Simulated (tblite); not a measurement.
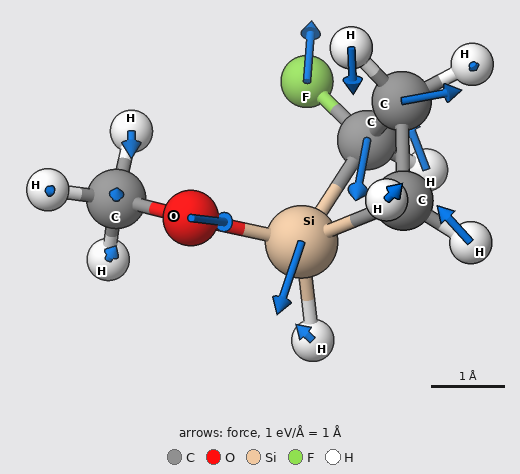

Starting geometry of C₄H₉FOSi with the computed forces as blue arrows. Style: ball-and-stick. Shown from a free direction.

All numbers below come from GFN2-xTB geometry optimisation, gas phase in tblite 0.8.0. 

> What follows when this structure is relaxed?

It isn't relaxed: the largest force vector, on a C atom, is 1.33 eV/Å. The final displacements have little in common with the starting forces (cosine between the two patterns 0.19). After 82 geometry steps the energy has fallen by 0.383 eV. The largest move after the best rigid fit is that of an H atom, 0.74 Å. Largest moves by element: H 0.74 Å, F 0.56 Å, C 0.34 Å, O 0.21 Å, Si 0.17 Å. Near-neighbour distances that change, for instance: O–Si 1.654 → 1.612 Å, C–F 1.358 → 1.390 Å, C–O 1.429 → 1.402 Å, C–Si 1.918 → 1.936 Å. Among the angles between lasting bonds that change: C–O–Si 118.4° → 130.5°, Si–C–H 110.7° → 118.4°, F–C–H 112.1° → 105.0°. Among other motions, torsion angles change about C–C by about 25°, C–C by about 25°, C–Si by about 20°.

Run time: the GFN2-xTB geometry optimisation behind this (16 atoms in its input) took 0.86 s (wall time) on one thread of Arm Neoverse N1, with a peak memory of 0.18 GiB. The host was shared with other jobs, which can slow a run.
